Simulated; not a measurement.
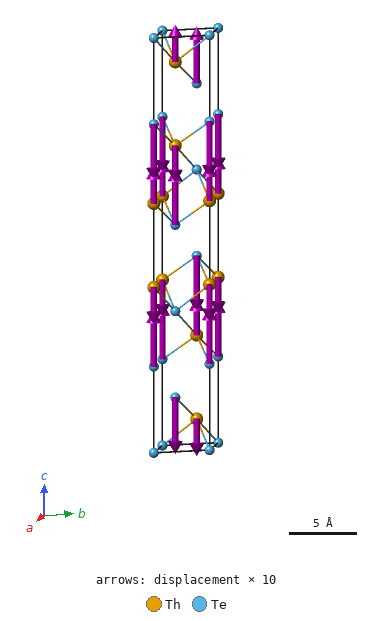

A relaxation of solid Th2Te3 (built on the Bi2Te3 type) (coarse preliminary run). The starting structure is drawn; purple arrows show the displacements (the part carried along by the change of the cell is left out), 10 times their true length.

Style: ball-and-stick. Shown: the conventional cell (3 times the calculation's cell), from a free direction. Lengths and directions refer to the drawn axes.

Theory: DFT PBE, scalar-relativistic, plane waves, PAW. (plane-wave cutoff 420 eV; k-point mesh 6 × 6 × 6; occupations gaussian; smearing width 0.05 eV; no spin polarisation; cell relaxed at fixed volume; force threshold 0.04 eV/Å; at most 40 steps)

### What happened in the run?

The largest moves relative to the cell, 0.43 Å, are those of Te atoms. Largest moves by element: Te 0.43 Å, Th 0.28 Å. The drawn cell changes at constant volume: a = b 4.530 → 4.442 Å (−1.9 %), c 31.543 → 32.805 Å (+4.0 %). Some distances before and after: Te–Th 3.336 → 3.174 Å, Te–Th 3.222 → 3.139 Å. Bond angles that change, for instance: Te–Th–Te 85.5° → 88.8°, Th–Te–Th 94.5° → 91.2°, Th–Te–Th 85.5° → 88.8°. The space group stays R-3m (No. 166). The energy falls by 120 meV per atom in 4 accepted moves (5 points after the start). Largest force component: 1.2 eV/Å at the start, 0.0039 eV/Å at the end. Pressure: −4.35 GPa at the start and 0.20 GPa at the end. At 1 point the geometry stayed and the basis and grid were re-selected for the new cell (energy shift of less than 0.05 meV per atom at most each time). The run took about 70 core-seconds on a shared host.
